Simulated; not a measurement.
## Electronic structure of H₂Sn···HCl in real space

```yaml
atoms:
  - { symbol: Sn, position_ang: [-0.0337, 0.0000, -0.8130] }
  - { symbol: Cl, position_ang: [1.9505, 0.0000, 2.1967] }
  - { symbol: H, position_ang: [2.3415, 0.0000, 0.9224] }
  - { symbol: H, position_ang: [-1.2328, 1.2695, -0.5189] }
  - { symbol: H, position_ang: [-1.2328, -1.2695, -0.5189] }
```

Core potentials replace the inner electrons of Sn; not at a stationary point (largest force 1.2 eV/Å).

Computed with RKS CAM-B3LYP-D4/def2-SVP.

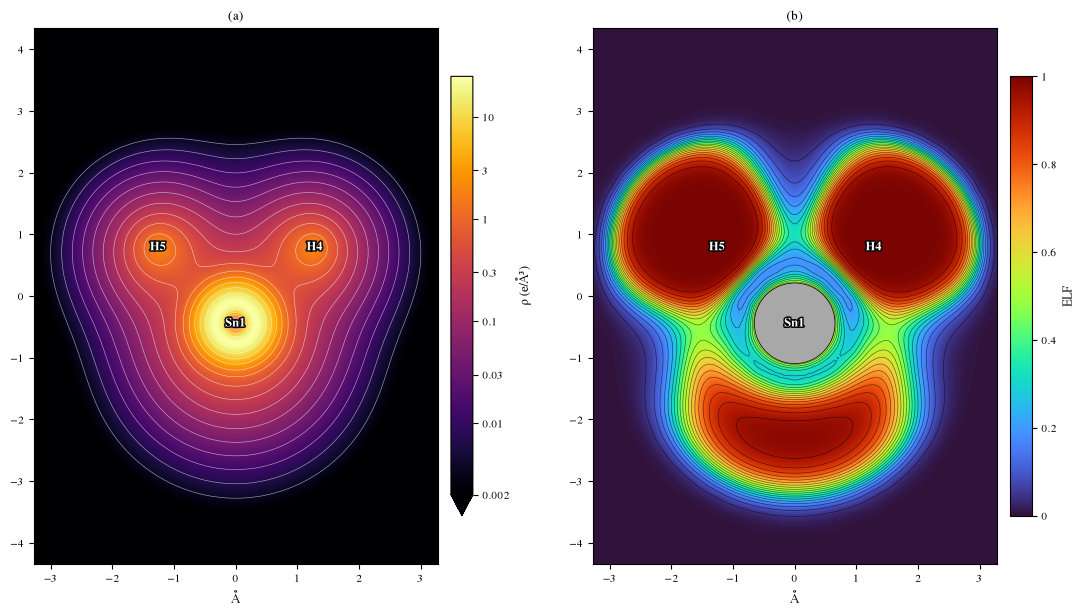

Figure 1. (a) electron density; (b) ELF on the plane of atoms H4, Sn1 and H5. Grey discs cover the atomic cores in the ELF map.

Question: What does the map show?

Answer:
- Atoms in the plane: Sn and H.
- Sn–H (1.77 Å): ρ at the midpoint is about 0.96 e/Å³; the ELF climbs to about 1 towards the hydrogen.

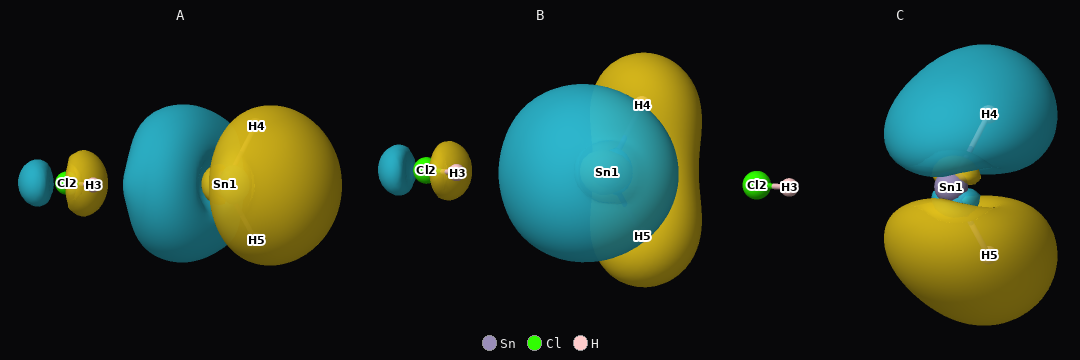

Figure 2. Three frontier orbitals at ±0.08 Å⁻³ᐟ² (yellow and cyan are the two phases), in no order.

Question: Order the three orbitals by energy and name them.

Answer: C is the HOMO−1 (−9.60 eV). Its weight (Hirshfeld) is mainly on Sn1 (about 45 %), H4 (about 25 %) and H5 (about 25 %). B is the HOMO (−7.83 eV). Its weight (Hirshfeld) is mainly on Sn1 (about 70 %), H4 (about 10 %) and H5 (about 10 %). A is the LUMO (−1.86 eV). By Hirshfeld shares it lies mainly on Sn1 (about 85 %).

Question: What is the HOMO–LUMO gap?

Answer: 5.97 eV between the orbital energies.

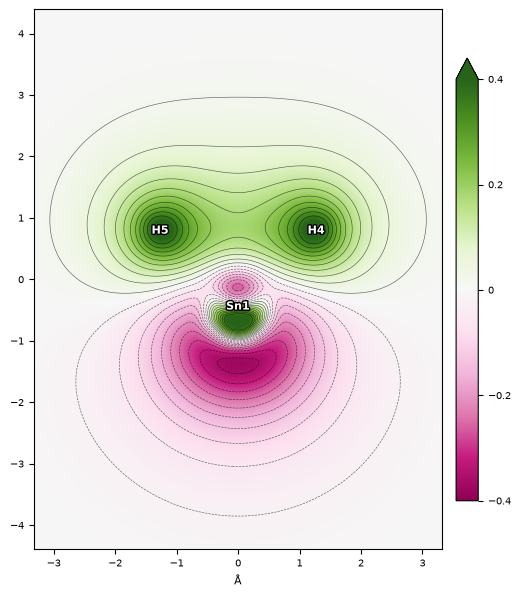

Figure 3. The HOMO on the plane of atoms H4, Sn1 and H5 (values in Å⁻³ᐟ²; the overall sign is arbitrary).

Question: Where does this orbital lie, and at what energy?

Answer: It lies mainly on Sn1 (about 70 %), H4 (about 10 %) and H5 (about 10 %). Its energy is −7.83 eV.

Time and hardware: the CAM-B3LYP-D4/def2-SVP relaxation behind this (5 atoms in its input) took 21 s of wall time on one thread of Arm Neoverse V2, with a peak memory of 0.13 GiB. Command: `dft run input.yaml --threads 1 --pin off --max-ram 2048MiB --backend cpu --events-out ev --progress --plain --runs-dir out`. The host was shared with other jobs. The program was a development build.
